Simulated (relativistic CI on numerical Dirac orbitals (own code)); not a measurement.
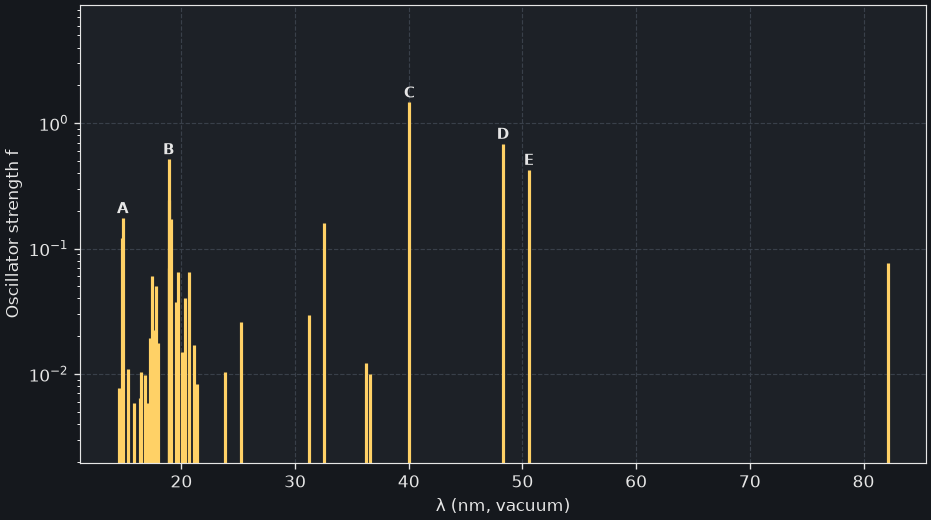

Computed spectrum: absorption lines from the lowest level (oscillator strengths f) of an atom or ion with 81 electrons. Level of the calculation: Dirac CI, KLI exchange-only orbitals, Breit term, model QED, unscaled Slater integrals (radial Dirac CI code).

Levels without a good LS label are named by their open jj subshells in square brackets.

> Identify the ion and assign the lettered lines.

Ra⁷⁺. A: 5d⁹ 6s² 6p 5f ⁴F₃/₂ ← 5d¹⁰ 6s² 6p ²P°₁/₂, 14.86 nm, f = 0.18; B: 5d⁹ 6s² 6p² [(5d₅/₂)⁵ 6p₁/₂ 6p₃/₂] J = 3/2 ← 5d¹⁰ 6s² 6p ²P°₁/₂, 18.86 nm, f = 0.52; C: 5d¹⁰ 6s² 6d ²D₃/₂ ← 5d¹⁰ 6s² 6p ²P°₁/₂, 40.06 nm, f = 1.5; D: 5d¹⁰ 6s 6p² [6s 6p₁/₂ 6p₃/₂] J = 1/2 ← 5d¹⁰ 6s² 6p ²P°₁/₂, 48.27 nm, f = 0.68; E: 5d¹⁰ 6s 6p² [6s 6p₁/₂ 6p₃/₂] J = 3/2 ← 5d¹⁰ 6s² 6p ²P°₁/₂, 50.56 nm, f = 0.42.

Limits of the model: configurations can be misplaced by up to about 7 % of their energy; low levels that differ in the count of f electrons can be misplaced by several ten thousand cm⁻¹; only a limited list of configurations is included, so lower levels can be missing; only lines among the lowest 400 of 1495 levels are drawn, so those from 5d⁹ 6s² 6p 5f and 5d¹⁰ 6s 6p 6g are incomplete.

Time and hardware: the calculation behind this took 3.6 s on one thread of AMD EPYC 9R45 (Zen 5). The host was shared with other jobs, which can slow a run.
